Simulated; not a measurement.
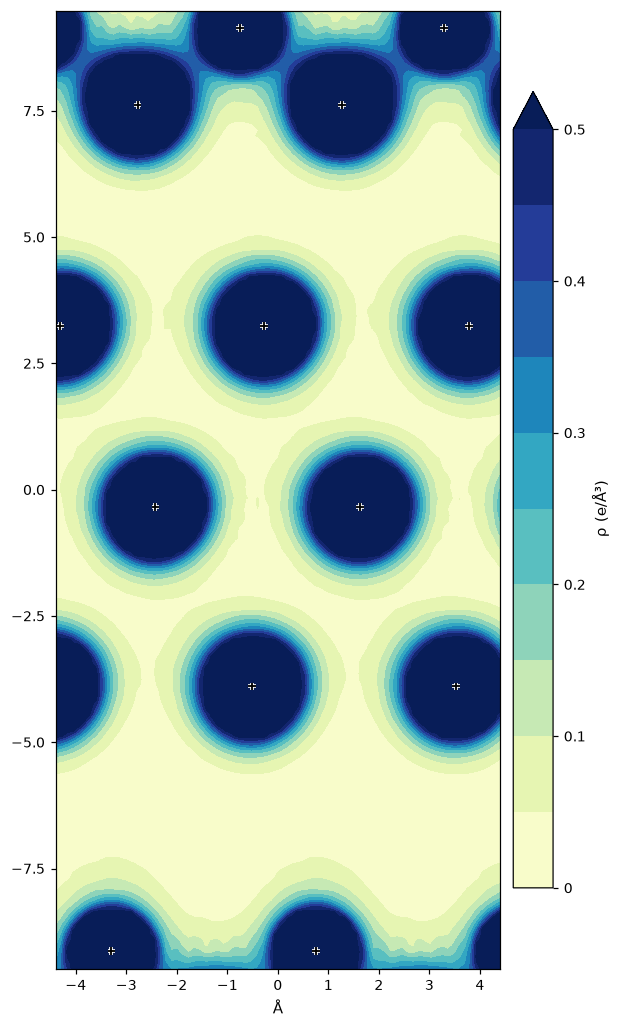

The valence pseudo-density on a plane through atoms (crosses mark nuclei in the plane).

These are results of DFT PBE, scalar-relativistic, plane waves, PAW, not measurements.

Candidates:
A. ZnSe$_{4}$, a = 4.05 Å, b = 3.94 Å, c = 18.33 Å, α = 90.00°, β = 94.71°, γ = 90.00°. Space group P2₁/m; a generated structure, not necessarily the stable one.
B. Mg$_{3}$Sn$_{2}$N$_{2}$, a = 3.27 Å, b = 3.27 Å, c = 13.20 Å, α = 90.00°, β = 90.00°, γ = 120.00°. Space group P-3m1; a generated structure, not necessarily the stable one.
C. HfNb$_{3}$O$_{3}$, a = 6.79 Å, b = 6.79 Å, c = 5.62 Å, α = 90.00°, β = 126.65°, γ = 90.00°. Space group Cm; a cell that goes back to a database of computed crystals (as listed there, or changed since), not necessarily the ambient phase; a generated structure, not necessarily the stable one; computed without spin polarisation.

**Which system is this?**

Candidate A: ZnSe$_{4}$ on the (010) plane of the conventional cell, which holds Zn and Se. Zn–Se (2.53 Å): ρ at the midpoint is about 0.4 e/Å³.

Cost: 3 timed runs behind this (PBE single point; inputs of 7 to 10 atoms) took 2.3 to 6.4 min of wall time each, on one thread of Intel Xeon at 2.7 GHz. Launch command: `dft run input.yaml --threads 1 --pin off --max-ram 2560MiB --backend cpu --events-out ev --progress --plain --runs-dir out`. The hosts were shared with other jobs. The program was a development build.
